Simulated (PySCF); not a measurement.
Single-point calculation of SiH3 (charge +1)

SiH3, charge +1, SMILES [SiH3+], computed with SVWN5/def2-TZVPP, RKS (PySCF 2.14.0).

The geometry was optimised with PBE0-D4/def2-TZVP.

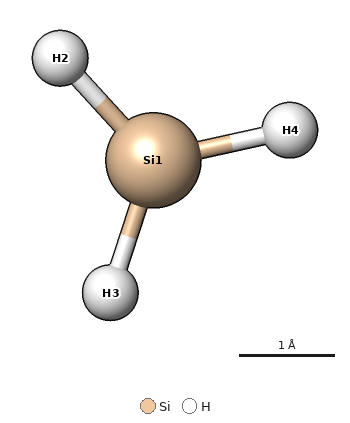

The input geometry (ball-and-stick view, seen on its broad side; atoms are numbered from 1 in the order of the input).

Input file (input.py)
```python
# [SiH3+]
from pyscf import gto, dft

mol = gto.M(
    atom='''
Si    -0.006539    -0.024633     0.031782
H      0.646192     0.664405     1.157020
H     -0.086529    -1.494423     0.015391
H     -0.579378     0.756104    -1.077076
''',
    basis='def2-tzvpp',
    charge=1,
    spin=0,
    max_memory=1860,
    verbose=3,
)

calc0 = dft.RKS(mol, xc='svwn')
calc0.conv_tol = 1e-10
calc0.grids.level = 5
calc0.kernel()
if not calc0.converged:
    calc0 = calc0.newton().run(calc0.mo_coeff, calc0.mo_occ)

e_tot = calc0.e_tot
print('Final energy', e_tot)
```

Machine: 1 thread of Arm Neoverse V2, 24 GiB of memory available, shared host.

Launched with:
```bash
OMP_NUM_THREADS=1 python input.py
```

What the program printed
```
converged SCF energy = -289.734144560876
Final energy -289.73414456087636
```

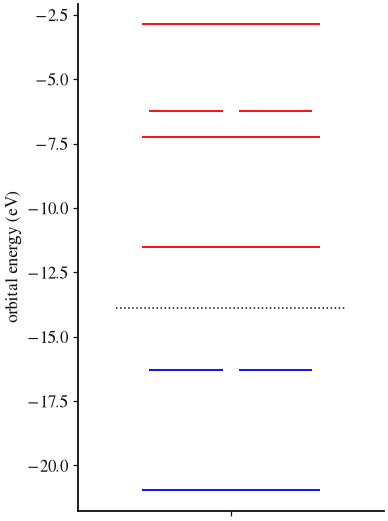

Orbital energies near the frontier; the dotted line parts filled from empty levels, and levels within 0.02 eV of each other stand side by side. Highest filled −16.29 eV, lowest empty −11.51 eV, 4.78 eV apart.

Results in brief

```tsv
quantity	value
outcome	converged
total energy	−289.734145 hartree
basis functions	84
HOMO	−16.29 eV
LUMO	−11.51 eV
wall time	3.3 s
peak memory	0.28 GiB
```

Remarks

Further notes kept with the run: dipole of an ion depends on the origin.
